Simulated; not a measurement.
**HClF (doublet): inputs that go wrong at distance Cl1–H2 along a hydrogen transfer = 1.189 Å**

2 inputs are run for HClF (doublet) as typed; the log has to tell whether the result can be used and what must change.

Program: an electronic-structure code, Gaussian basis. Level of theory: the settings change from run to run. These are calculated values, not measurements.

## 1. The system

The geometry derives from fragments relaxed apart (PBE0/def2-TZVP) and kept rigid, so it is no stationary point. A hydrogen atom is moved between rigid fragments.

3 atoms, charge 0, spin multiplicity 2.

Atoms are counted from 1 here; the program's logs count them from 0.

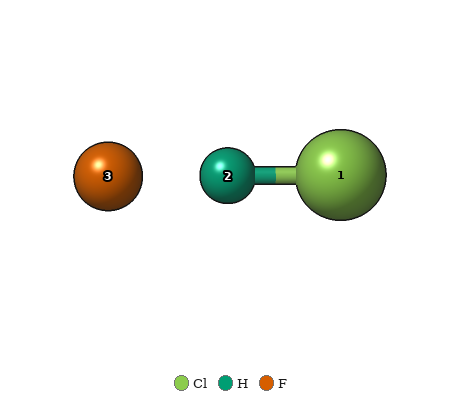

The structure; chlorine green, hydrogen teal, fluorine orange; atoms are numbered from 1 in the order of the file.

## 2. Input 1

in.yaml

```yaml
crystal:
  periodic: [false, false, false]
  atoms:
    - {symbol: Cl, position_ang: [0.000000, 0.000000, -1.212667]}
    - {symbol: H, position_ang: [0.000000, 0.000000, -0.023667]}
    - {symbol: F, position_ang: [0.000000, 0.000000, 1.236333]}
basis:
  gaussian: {orbitals: STO-3G}
correlation: {method: sc_nevpt2, electrons: outside_noble_gas, active_space: {window: {electrons: 3, orbitals: 3}}}
magnetization: {spin_polarized: true, initial_magnetization: 1}
```

Launch:

```bash
dft run in.yaml --threads 1 --pin off --events-out ev --progress --plain --max-ram 2393MiB
```

The log of the run:

```text
Error: invalid value for `correlation.active_space`: it starts from restricted Hartree–Fock orbitals; set hamiltonian.xc: hf without magnetization.spin_polarized
```

Wall time 0.03 s (1 thread of Arm Neoverse V1, shared host).

Diagnosis: The run was refused. An active space is asked on unrestricted orbitals. Cure: drop spin_polarized: true.

## 3. Input 2

in.yaml

```yaml
crystal:
  periodic: [false, false, false]
  atoms:
    - {symbol: Cl, position_ang: [0.000000, 0.000000, -1.212667]}
    - {symbol: H, position_ang: [0.000000, 0.000000, -0.023667]}
    - {symbol: F, position_ang: [0.000000, 0.000000, 1.236333]}
basis:
  gaussian: {orbitals: cc-pVDZ}
magnetization: {spin_polarized: false, initial_magnetization: 1}
hamiltonian: {xc: r2scan}
correlation: {active_space: {window: {electrons: 3, orbitals: 3}}}
```

The command is unchanged.

The log of the run:

```text
Error: invalid value for `correlation.active_space`: it starts from restricted Hartree–Fock orbitals; set hamiltonian.xc: hf without magnetization.spin_polarized
```

Run time: 0.03 s. Hardware: 1 thread of Arm Neoverse V1, shared host.

**Diagnosis.** The run was refused. An active space is asked on a functional's orbitals. Fix: start from Hartree-Fock.

## 4. How the runs ended

```
input                level    ended                                                cause    time
    1   NEVPT2(3,3)/STO-3G  refused    an active space is asked on unrestricted orbitals  0.03 s
    2  CASSCF(3,3)/cc-pVDZ  refused  an active space is asked on a functional's orbitals  0.03 s
```

2 refused.
